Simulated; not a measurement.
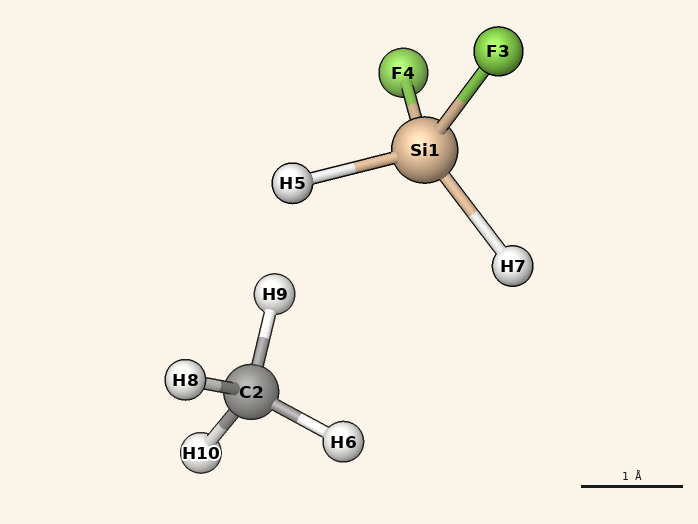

Numbered structure. The computed structure is the end point of a PBE0-D4/def2-TZVP optimisation. No frequency run is at hand to confirm it as a minimum.

### How are the neighbours of atom 1 arranged?

Si1 has 4 neighbours (F3 at 1.59, F4 at 1.59, H5 at 1.47, H7 at 1.47 Å); the arrangement is tetrahedral.

### What is the geometry at C2?

C2 has 4 neighbours (H6 at 1.09, H8 at 1.09, H9 at 1.09, H10 at 1.09 Å); the arrangement is tetrahedral.

The PBE0-D4/def2-TZVP run behind this (10 atoms in its input) took 56 s (wall time) on 4 threads of Arm Neoverse V1. The host was shared, so the time is rough. The program was a development build.
